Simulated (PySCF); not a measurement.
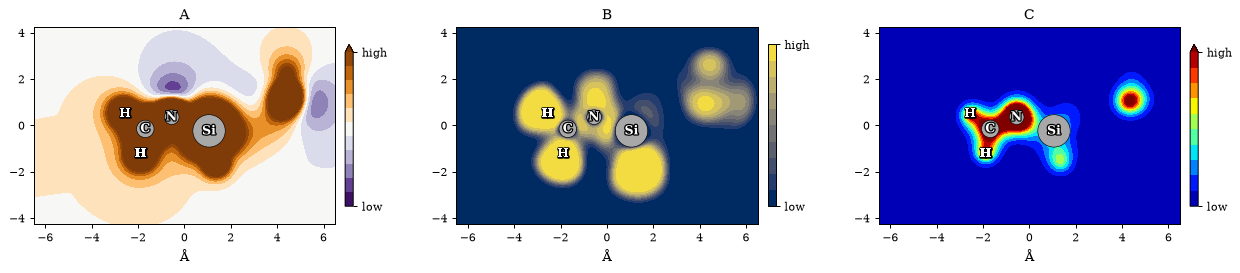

C2H9FN2Si2: 3 fields on the plane of atoms N2, C1 and H8, with unlabelled colour scales. Grey discs cover the atomic cores.

Geometry: GFN2-xTB.

These are results of PySCF 2.14.0, PBE0/pcSseg-1, SCF density, gas phase, non-relativistic, not measurements.

Match the panels to the quantities (electron density, electron localisation function and electrostatic potential).

Panel A: electrostatic potential (strongly positive close to the atoms, with negative regions outside electron-rich atoms). Panel B: electron localisation function. Panel C: electron density. From the grid: C–N (1.25 Å): ρ is about 2.9 e/Å³ halfway; the ELF peaks at about 0.90 between the atoms (a multiple bond). Si–N (1.72 Å): ρ at the midpoint is about 1.1 e/Å³; the ELF peaks at about 0.90 between the atoms; a polar covalent bond.

Time and hardware: the PBE0/pcSseg-1 NMR shielding run behind this (16 atoms in its input) took 59 s on one thread of Arm Neoverse N1, with a peak memory of 0.81 GiB. The host was shared, so the time is rough.
